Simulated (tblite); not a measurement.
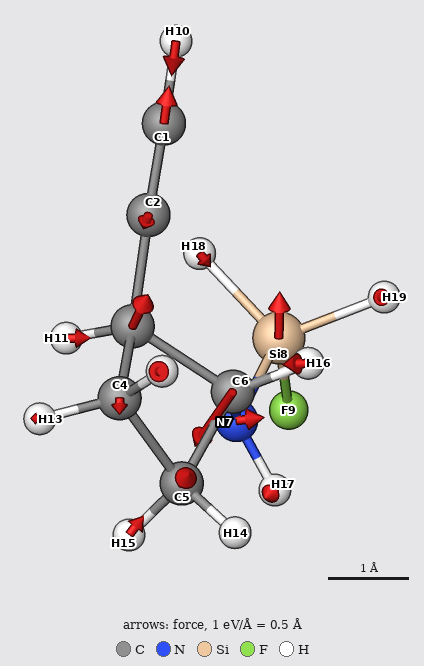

Starting geometry of C6H10FNSi with the computed forces as red arrows. Style: ball-and-stick. Shown from a free direction.

Method: GFN2-xTB geometry optimisation, gas phase (tblite). 

> Is this structure relaxed? If not, where do the atoms go?

It isn't relaxed: the largest force vector, on a C atom, is 2.47 eV/Å. The final displacements have little in common with the starting forces (cosine between the two patterns 0.12). After 176 geometry steps the energy has fallen by 48.2 kJ/mol. The atom that moves furthest after the best rigid fit is an H atom (1.31 Å). Largest moves by element: H 1.31 Å, C 0.26 Å, Si 0.25 Å, F 0.10 Å, N 0.07 Å. Near-neighbour distances that change, for instance: C–N 1.470 → 1.426 Å, C–H 1.075 → 1.049 Å, H–Si 1.480 → 1.454 Å, C–H 1.110 → 1.088 Å. Bond angles that change, for instance: Si–N–H 105.2° → 117.8°, C–C–N 108.5° → 117.4°, N–Si–H 108.7° → 117.2°.

Time and hardware: the GFN2-xTB geometry optimisation behind this (19 atoms in its input) needed 2.4 s (wall time) on one thread of Arm Neoverse N1, with a peak memory of 0.18 GiB. The host was shared, so the time is rough.
